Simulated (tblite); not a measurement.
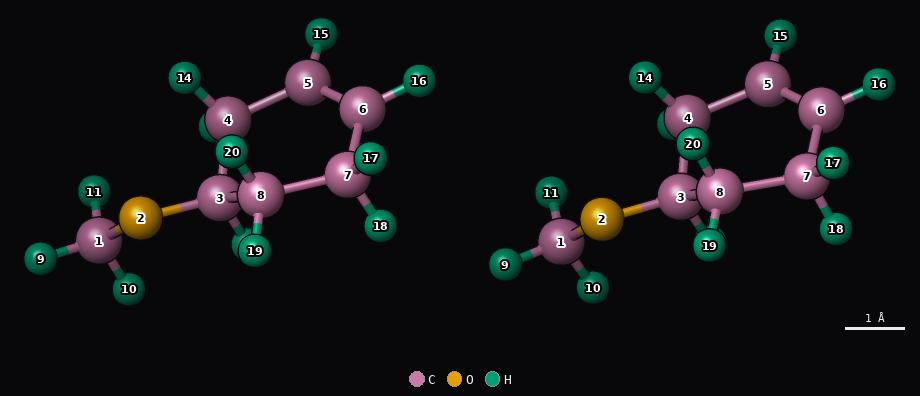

Two geometries of C₇H₁₂O, drawn at one scale. One is the start of a relaxation, the other its converged end. The picture is a ball-and-stick view, seen from a free direction.

Theory: tblite, GFN2-xTB geometry optimisation, gas phase. 

Question: Which of the two is the end point?

Answer: The right one is the relaxed one. Over 48 geometry steps the energy falls by 9.58 kJ/mol. The atom that moves furthest after the best rigid fit is an H atom (0.15 Å). Largest moves by element: H 0.15 Å, C 0.06 Å, O 0.04 Å. Among the contacts that change: C–O 1.436 → 1.403 Å, C–C 1.350 → 1.322 Å, C–C 1.539 → 1.527 Å, C–C 1.507 → 1.498 Å. Among the angles between lasting bonds that change: C–C–C 114.8° → 111.8°, C–C–H 118.2° → 115.5°, H–C–H 105.0° → 107.4°. Cost: 0.48 s on 1 thread of Arm Neoverse N1, on a shared host.
